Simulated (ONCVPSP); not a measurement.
# Run report: Mg, pseudopotential generation

System: magnesium (Mg, Z = 12), core [Ne], reference valence 3s1 (an ion of charge +1), valence charge 2.
Method: ONCV potential, PW91, scalar-relativistic, made with ONCVPSP 4.0.1.

## Input file
```
# ATOM AND REFERENCE CONFIGURATION
# atsym  z   nc   nv     iexc    psfile
  Mg 12.00    3    1  -109134      upf
#
#   n    l    f
    1    0    2.00
    2    0    2.00
    2    1    6.00
    3    0    1.00
#
# PSEUDOPOTENTIAL AND OPTIMIZATION
# lmax
    1
#
#   l,   rc,      ep,       ncon, nbas, qcut
    0    2.15    0.00    4    8    3.80
    1    1.80    0.06    4    7    3.70
#
# LOCAL POTENTIAL
# lloc, lpopt,  rc(5),   dvloc0
    4    5    1.70    1.00
#
# VANDERBILT-KLEINMAN-BYLANDER PROJECTORs
# l, nproj, debl
    0    2    3.80
    1    2    0.80
#
# MODEL CORE CHARGE
# icmod, fcfact, rcfact
    2    0.70    1.15
#
# LOG DERIVATIVE ANALYSIS
# epsh1, epsh2, depsh
   -2.00    5.00    0.02
#
# OUTPUT GRID
# rlmax, drl
    6.00    0.01
#
# TEST CONFIGURATIONS
# ncnf
    4
# nvcnf
#   n    l    f
    1
    3    0    2.00
#
    1
    3    0    1.50
#
    2
    3    0    1.00
    3    1    1.00
#
    2
    3    0    0.00
    3    1    1.00
#
```

Launched with:
```bash
oncvpsp.x < Mg.dat > Mg.out
```

## Output (extracts)
```
ONCVPSP  (Optimized Norm-Conservinng Vanderbilt PSeudopotential)
scalar-relativistic version 4.0.1

#   n    l    f        energy (Ha)
    1    0    2.00    -4.6655100E+01
    2    0    2.00    -3.2705285E+00
    2    1    6.00    -2.0518377E+00
    3    0    1.00    -4.1902135E-01

Reference configufation results
  iterations    26
  all-electron total energy (Ha)   -2.00091056D+02

Begin loop to  construct optimized pseudo wave functions
and semi-local pseudopoentials for all angular momenta

   Wellstate for l =  0  n =  6
     eigenvalue =   3.3810
     asymptotic potential =   3.8810
     half-point radius =  3.9952

Calculating optimized projector #   1

 for l=   0

    Fraction of norm inside rc  0.289899
    Optimizing pswf for qcut=   3.80 a_B^-1,  ecut=   7.21 Ha
    Residual kinetic energy error=  1.83D-05 Ha

    Energy error per electron        Cutoff
         Ha          eV             Ha
         0.01000     0.27211        2.60
         0.00100     0.02721        4.59
         0.00010     0.00272        6.12
         0.00001     0.00027        8.23

Calculating optimized projector #   2

 for l=   0

    Fraction of norm inside rc  0.105804
    Optimizing pswf for qcut=   3.80 a_B^-1,  ecut=   7.21 Ha
    Residual kinetic energy error=  1.13D-02 Ha

    Energy error per electron        Cutoff
         Ha          eV             Ha
         0.01000     0.27211        7.23
         0.00100     0.02721       11.55
         0.00010     0.00272       34.10
         0.00001     0.00027       46.79

   Wellstate for l =  1  n =  4
     eigenvalue =   0.0600
     asymptotic potential =   0.5600
     half-point radius =  8.7776

   Wellstate for l =  1  n =  4
     eigenvalue =   0.8600
     asymptotic potential =   1.3600
     half-point radius =  3.6881

Calculating optimized projector #   1

 for l=   1

    Fraction of norm inside rc  0.066477
    Optimizing pswf for qcut=   3.71 a_B^-1,  ecut=   6.87 Ha
    Residual kinetic energy error=  9.71D-04 Ha

    Energy error per electron        Cutoff
         Ha          eV             Ha
         0.01000     0.27211        1.17
         0.00100     0.02721        6.33
         0.00010     0.00272       39.96
         0.00001     0.00027       48.38

Calculating optimized projector #   2

 for l=   1

    Fraction of norm inside rc  0.181102
    Optimizing pswf for qcut=   3.71 a_B^-1,  ecut=   6.87 Ha
    Residual kinetic energy error=  3.49D-02 Ha

    Energy error per electron        Cutoff
         Ha          eV             Ha
         0.01000     0.27211       14.05
         0.00100     0.02721       52.22
         0.00010     0.00272       63.69
         0.00001     0.00027       85.74

Construct Vanderbilt / Kleinmman-Bylander projectors

B matrix Hermiticity error, ll=   0
   1   2    7.7492E-05

  Orthonormal projector coefficients  3.8210E+00  4.9136E-01

B matrix Hermiticity error, ll=   1
   1   2   -1.5932E-05

  Orthonormal projector coefficients -1.1272E+01  1.0739E+00

Model core correction analysis
  based on d2Exc/dn_idn_j

d2excae - all-electron derivatives

   -6.311872D-02

d2excps - pseudofunction derivatives with no core correction

   -7.345796D-02

rms 2nd derivative error    1.033924E-02

amplitude prefactor, scale prefactor
   27.8760    1.0307

d2excps - pseudofunction derivatives with core correction

   -6.824708D-02

rms 2nd derivative error    5.128364E-03

Pseudoatom total energy   -0.551601

Diagnostic tests using Vanderbilt-Kleinman-Bylander pseudopotentials
  1 or more projectors used as specified by nproj input data

   l    rcore       rmatch      e in        delta e   norm test  slope test

   0   2.1504323   2.2157241  -0.4190213  -0.0000004   1.0000087   0.9999960
   0   2.1504323   2.2157241   3.3809787   0.0000641   1.0001205   1.0001205

   1   1.8079414   1.8628344   0.0600000   0.0000050   1.0001176   1.0001176
run_diag: lschvkbbe ERROR   2   2   1  60  8.60000006E-01  7.24000006E-01
   1   1.8079414   1.8628344   0.8600000  -0.1360000   0.3124104   0.4589434

 Testing for bound ghosts
   n   l    E NL Schr. Eq   E Basis Diag.   E Cutoff

   1   0       -0.419022       -0.413557     56.27

       1                       -1.120193     67.23  WARNING - GHOST(-)
   2   1       -0.260354       -0.207166     67.23

 Testing for highly-localized positive-energy ghosts
       l    <radius>/rc     E Basis Diag.   E Cutoff

       0        0.768110        5.618665     56.27  WARNING - GHOST(+)

Test configuration 0

   n   l     f        eae           eps        diff
   1   0  2.0000  -46.65510031
   2   0  2.0000   -3.27052848
   2   1  6.0000   -2.05183769
   3   0  1.0000   -0.41902135   -0.41902178   -4.35D-07

    Total energies and differences
      AE_ref= -2.00091056D+02  AE_tst= -2.00091056D+02  dif=  0.00D+00
      PS_ref= -5.51600580D-01  PS_tst= -5.51600580D-01  dif= -3.33D-16
      PSP excitation error=  3.33D-16

Test configuration 1

   n   l     f        eae           eps        diff
   1   0  2.0000  -46.31566780
   2   0  2.0000   -2.93648148
   2   1  6.0000   -1.71812992
   3   0  2.0000   -0.17410456   -0.17458204   -4.77D-04

    Total energies and differences
      AE_ref= -2.00091056D+02  AE_tst= -2.00384791D+02  dif= -2.94D-01
      PS_ref= -5.51600580D-01  PS_tst= -8.45766691D-01  dif= -2.94D-01
      PSP excitation error=  4.31D-04

Test configuration 2

   n   l     f        eae           eps        diff
   1   0  2.0000  -46.47474979
   2   0  2.0000   -3.09347640
   2   1  6.0000   -1.87499224
   3   0  1.5000   -0.29232613   -0.29284035   -5.14D-04

    Total energies and differences
      AE_ref= -2.00091056D+02  AE_tst= -2.00268623D+02  dif= -1.78D-01
      PS_ref= -5.51600580D-01  PS_tst= -7.29334568D-01  dif= -1.78D-01
      PSP excitation error=  1.67D-04

Test configuration 3

   n   l     f        eae           eps        diff
   1   0  2.0000  -46.39350255
   2   0  2.0000   -3.01286352
   2   1  6.0000   -1.79400098
   3   0  1.0000   -0.20937611   -0.20953003   -1.54D-04
   3   1  1.0000   -0.07690548   -0.07676501    1.40D-04

    Total energies and differences
      AE_ref= -2.00091056D+02  AE_tst= -2.00256404D+02  dif= -1.65D-01
      PS_ref= -5.51600580D-01  PS_tst= -7.16813458D-01  dif= -1.65D-01
      PSP excitation error= -1.35D-04

Test configuration 4

   n   l     f        eae           eps        diff
   1   0  2.0000  -46.72319416
   2   0  2.0000   -3.33769079
   2   1  6.0000   -2.11826236
   3   1  1.0000   -0.28737045   -0.28648390    8.87D-04

    Total energies and differences
      AE_ref= -2.00091056D+02  AE_tst= -1.99931102D+02  dif=  1.60D-01
      PS_ref= -5.51600580D-01  PS_tst= -3.92106297D-01  dif=  1.59D-01
      PSP excitation error=  4.59D-04
```

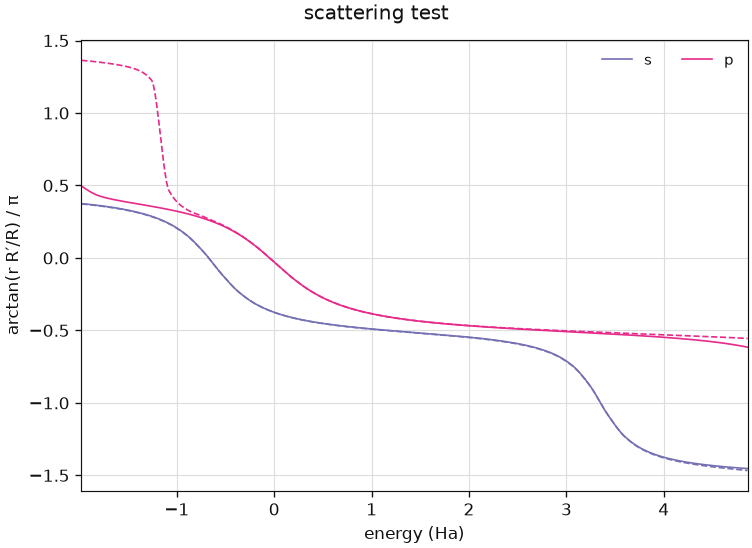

**Figure 1.** Unwrapped phase arctan(r R′/R) in units of π against energy, all-electron (solid) and pseudo (dashed); the pseudo phase is matched to the all-electron one at the reference energy. Here R(r) is the radial function. A near-vertical step is a level narrower than the spacing of the points behind the curves. Not drawn: d: not judged; f: not judged.

- Ghost states: Going away from the reference energies, the phases part by more than π/2 in: p at about -1.2 Ha (below its reference energy, pseudo phase higher, at the flagged ghost). Such a step is either a state that only one of the two atoms has or an ordinary level shifted in energy. The separate test gives: GHOST(-) flagged for p at -30.5 eV; GHOST(+) flagged for s at 152.9 eV.
- Range over which the phases agree within 0.05 rad: s: up to about 5.0 Ha; p: between about -0.8 and 3.9 Ha.

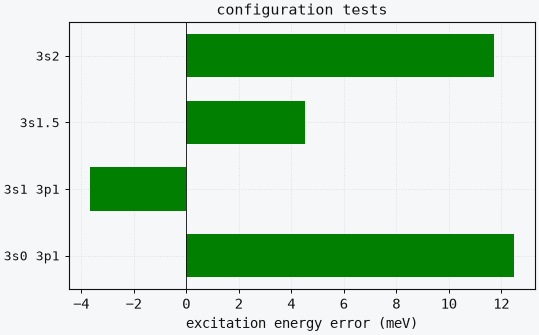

**Figure 2.** Errors, all-electron minus pseudo, of the energies of valence configurations relative to the unpolarised reference 3s1.

- Worst configuration: 3s0 3p1 (charge +1): the error is +12 meV on an all-electron energy of +4.35 eV relative to the reference, or 0.29 %.
- Errors in meV: 3s2: +12; 3s1.5: +4.5; 3s1 3p1: -3.7; 3s0 3p1: +12.
- Configurations within 10 meV and within 50 meV: 2 and 4 of 4. The potential isn't sound: its ghost test gives GHOST(-) flagged for p at -30.5 eV; GHOST(+) flagged for s at 152.9 eV.

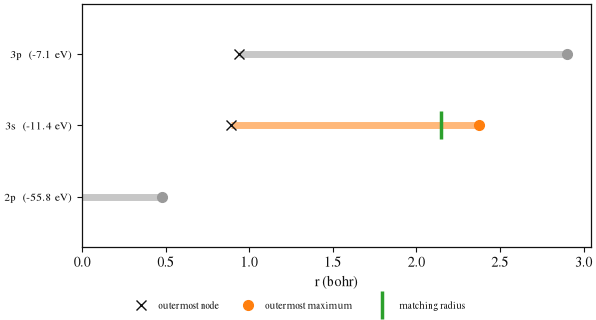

**Figure 3.** Outer shells of the all-electron reference atom: each bar runs from the outermost node (or the nucleus) to the outermost maximum of u(r); the tick is the radius chosen for the pseudo-wave. Shells without a tick have no pseudo-wave of their own. Levels, nodes and maxima are from ld1.x, scalar-relativistic.

- Radii against the shells: 3s: 2.15 bohr, between node and maximum.

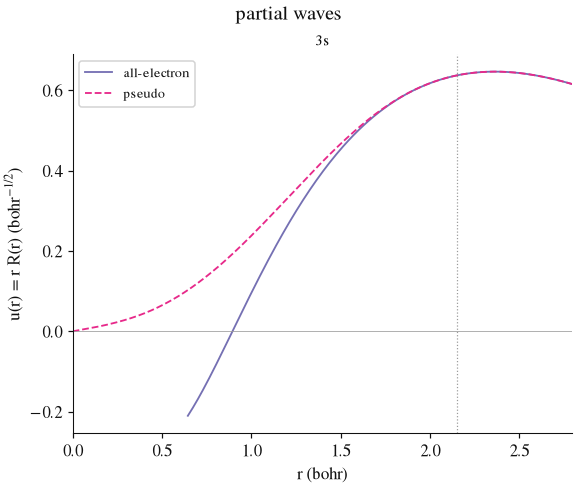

**Figure 4.** Partial waves u(r) = r R(r), all-electron (solid) and pseudo (dashed). Dotted lines mark the matching radii. The innermost oscillations of some all-electron curves aren't drawn. Pseudo-waves: 3s has no node.

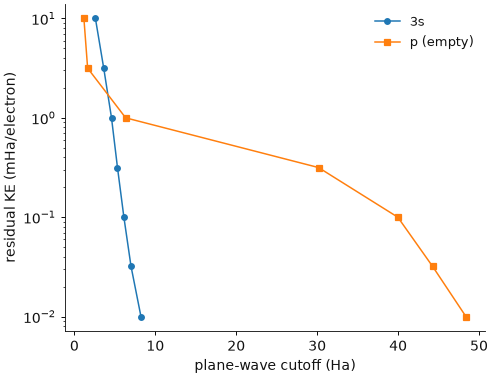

**Figure 5.** Residual kinetic energy of the pseudo-waves (the first of each channel, and further valence shells) beyond the plane-wave cutoff, as the generator prints it.

- Cutoffs for 1 mHa per electron: p (empty): 6.3 Ha; 3s: 4.6 Ha.
- Cutoffs for the occupied states: 4.6 Ha for 1 mHa and 6.1 Ha for 0.1 mHa per electron. The first is set by 3s.
- Hardest wave at 1 mHa per electron: p (empty), with rc = 1.80 bohr and qcut = 3.7 1/bohr. The optimisation minimises, but can't always remove, the kinetic energy above qcut²/2 = 6.8 Ha, and a larger rc would as a rule soften the wave at some cost in transferability.

## Key numbers

- outcome: generated, with a ghost state
- cutoffs needed: 4.6 Ha and 6.1 Ha (the cutoffs at which the residual kinetic energy of the hardest occupied pseudo-wave falls to 1 and 0.1 mHa per electron); the channels without a valence shell are harder: p needs 6 Ha for 1 mHa
- ghost test: GHOST(-) flagged for p at -30.5 eV; GHOST(+) flagged for s at 152.9 eV
- largest excitation error: +12 meV (all-electron minus pseudo) for 3s0 3p1, out of 4 test configurations
- rms error of d²Exc/dni dnj: 10.34 mHa without and 5.13 mHa with the model core
- range over which the phases arctan(r R′/R) at the test radius agree within 0.05 rad (a looser test near the poles than one of phase shifts): s: up to about 5.0 Ha; p: between about -0.8 and 3.9 Ha; d: not judged, local potential alone; f: not judged, local potential alone
- hardware: 1 CPU thread, shared host
- wall time: 3.7 s

## Notes

The potential has a bound ghost state, so it can't be used as it stands.
